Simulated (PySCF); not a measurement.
**Single-point calculation of C6H4F2O2**

- system: C6H4F2O2, SMILES O=c1ccocc1C(F)F
- method: PBE/pcseg-1 single-point energy, IEF-PCM acetone (PySCF 2.14.0)

The geometry comes from this level: GFN2-xTB.

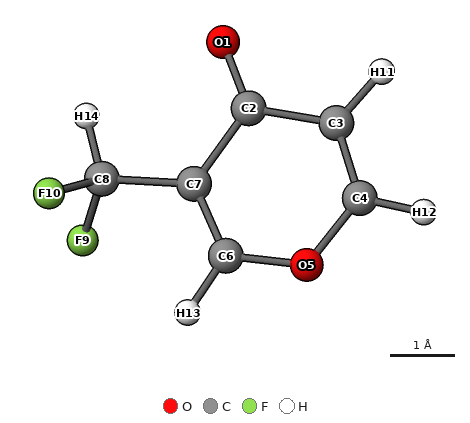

Fig. 1: The input geometry (ball-and-stick view, seen at a tilt; atoms are numbered from 1 in the order of the input). Bond lengths as drawn: C–C 1.34 to 1.50 Å, C–F 1.36 Å, C–H 1.08 to 1.10 Å and C–O 1.21 to 1.34 Å.

## Input file
```
{"job": {"xc": "PBE", "basis": "pcseg-1", "solvent": "acetone", "kind": "sp"}, "charge": 0, "multiplicity": 1}
O     -0.071262     2.273458     0.264557
C     -0.396773     1.107973     0.155581
C     -1.775223     0.621812     0.203006
C     -2.055937    -0.683080     0.074458
O     -1.130547    -1.640018    -0.104416
C      0.146687    -1.265307    -0.157707
C      0.564278     0.010284    -0.042615
C      2.025745     0.349251    -0.113852
F      2.725292    -0.303583     0.850357
F      2.564664    -0.057384    -1.292634
H     -2.560175     1.345970     0.345119
H     -3.056276    -1.092130     0.102084
H      0.823293    -2.097504    -0.303716
H      2.195556     1.429784    -0.002388
```

The first line tells a small driver script what to run in PySCF; the rest is the geometry in Å.

Hardware: 1 CPU thread, shared host.

Launch command:
```bash
OMP_NUM_THREADS=1 python <driver script> task.json out
```

## Output
```
coarse grid: 13344 points
cycle   1  E = -580.1222967913  dE =  1.752e+00  |g| = 9.831e-01  |ddm| = 4.318e+00
cycle   2  E = -577.4477500727  dE =  2.675e+00  |g| = 2.859e+00  |ddm| = 4.607e+00
cycle   3  E = -580.0911049186  dE = -2.643e+00  |g| = 9.594e-01  |ddm| = 4.448e+00
cycle   4  E = -580.2907543961  dE = -1.996e-01  |g| = 2.616e-01  |ddm| = 8.854e-01
cycle   5  E = -580.2885034061  dE =  2.251e-03  |g| = 2.845e-01  |ddm| = 4.380e-01
cycle   6  E = -580.3061896039  dE = -1.769e-02  |g| = 6.692e-02  |ddm| = 3.060e-01
cycle   7  E = -580.3070940751  dE = -9.045e-04  |g| = 1.951e-02  |ddm| = 9.104e-02
cycle   8  E = -580.3071761726  dE = -8.210e-05  |g| = 9.237e-03  |ddm| = 2.461e-02
cycle   9  E = -580.3071928043  dE = -1.663e-05  |g| = 3.145e-03  |ddm| = 9.470e-03
cycle  10  E = -580.3071951826  dE = -2.378e-06  |g| = 7.302e-04  |ddm| = 3.915e-03
final grid: 134360 points
cycle  11  E = -580.4309501113  dE = -2.034e-06  |g| = 2.064e-02  |ddm| = 4.944e-02
cycle  12  E = -580.4305764138  dE =  3.737e-04  |g| = 4.867e-02  |ddm| = 6.463e-02
cycle  13  E = -580.4310284892  dE = -4.521e-04  |g| = 5.580e-03  |ddm| = 5.190e-02
cycle  14  E = -580.4310345674  dE = -6.078e-06  |g| = 1.248e-03  |ddm| = 6.705e-03
cycle  15  E = -580.4310348366  dE = -2.692e-07  |g| = 4.393e-04  |ddm| = 1.522e-03
cycle  16  E = -580.4310348738  dE = -3.717e-08  |g| = 1.811e-04  |ddm| = 6.433e-04
cycle  17  E = -580.4310348822  dE = -8.439e-09  |g| = 3.038e-05  |ddm| = 2.123e-04
cycle  18  E = -580.4310348824  dE = -1.951e-10  |g| = 1.139e-05  |ddm| = 4.186e-05
```

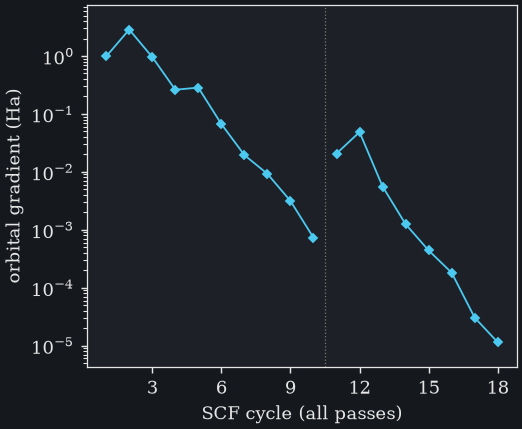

Fig. 2: Convergence of the self-consistent field: orbital gradient against the SCF cycle. The dotted line marks the change from a coarse to the final integration grid. The first 10 cycles use a coarse grid, the final grid takes over at cycle 11, and the field converges after 18 cycles in all.

```
converged SCF energy = -580.4310348824
```

## Key numbers

- outcome: converged
- total energy: −580.431035 hartree
- HOMO: −6.00 eV
- LUMO: −2.29 eV
- dipole moment: 5.24 D
- wall time: 8.3 s
- peak memory: 0.61 GiB

Hardware used: one thread of Arm Neoverse V2. The machine was shared with other jobs.
